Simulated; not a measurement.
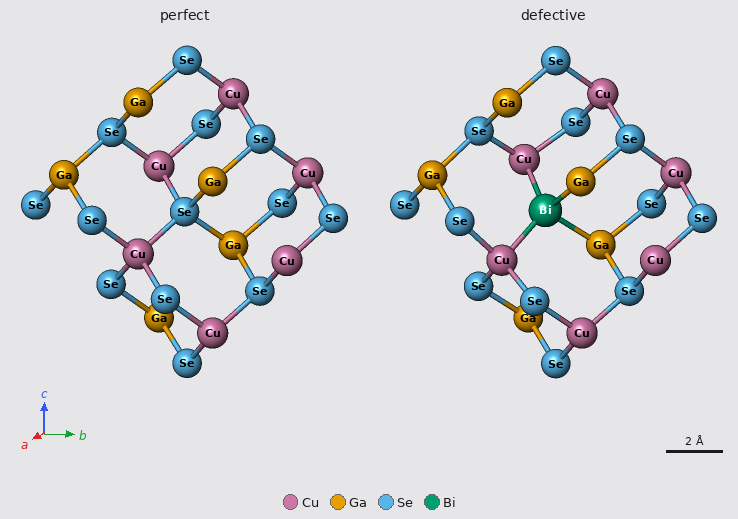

Left: perfect GaCuSe$_{2}$. Right: the same region with one point defect, after relaxing the atoms in a supercell of 64 sites. A ball-and-stick model of the atoms within 6.0 Å of one point, in a slice 5.0 Å thick across the line of sight, seen slightly off an axis.

These are results of DFT, PBEsol, PAW, plane waves, not measurements. Set-up: plane-wave cutoff 420 eV; k-point mesh 1 × 1 × 1; mesh shifted by (0.25, 0.25, 0.25); no spin polarisation. Fermi-Dirac smearing of 0.01 eV. A uniform background neutralises the charged cell. The axes drawn are those of the host's conventional cell.

> Which defect is it?

A selenium atom is replaced by bismuth.

The charge state of the cell is −1.

> How does the lattice respond?

In the host the Se atom has 2 Cu at 2.38 Å, 2 Ga at 2.44 Å; the Bi atom ends with 2 Cu at 2.55 Å, 2 Ga at 2.58 to 2.59 Å. Of the host's atoms, a copper atom moves furthest from its site, by 0.34 Å. The Bi atom itself moves 0.30 Å from where it was put.

Limits of the set-up: the cell is charged, on a uniform background, and energies carry no finite-size correction.

Cost: the PBEsol relaxation behind this (64 atoms in its input) took 7.4 s of wall time on one NVIDIA GB200 GPU, with 8 threads of Arm Neoverse V2. The command was `dft run in.yaml --threads 8 --pin off --max-ram 118750MiB --runs-dir r --events-out ev --progress --plain --backend cuda --devices 0, --max-vram 170GiB`. The machine was shared, and the program was a development build.
